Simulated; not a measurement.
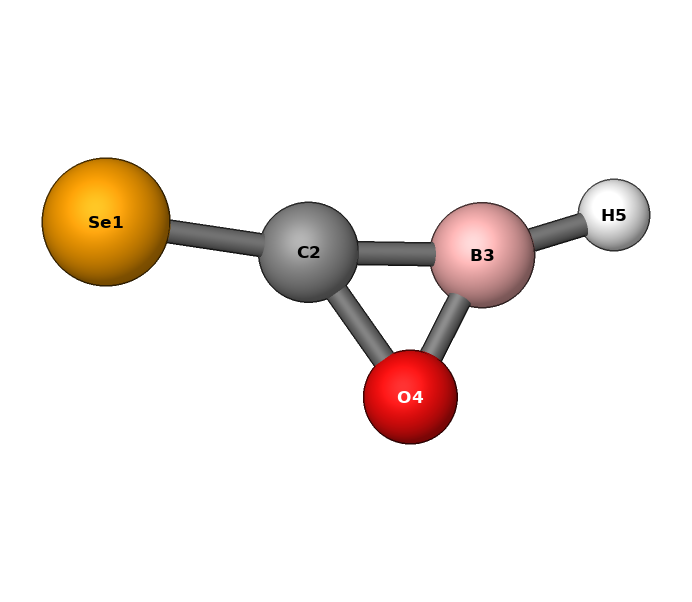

The questions are on Mulliken charges. Computed geometry: PBE-D4/def2-SVP optimisation. No frequency run is at hand to confirm it as a minimum. Method: RKS PBE-D4/def2-SVP.

List the Mulliken charges.

```csv
atom,value (e)
Se1,−0.04
C2,0.17
B3,−0.09
O4,−0.07
H5,0.03
```

Mulliken values depend strongly on the basis set and can even reverse the polarity of a bond.

Cost: the run behind this (5 atoms in its input) took 12 s (wall time) on 2 threads of Arm Neoverse V1. The host was shared with other jobs. The program was a development build.
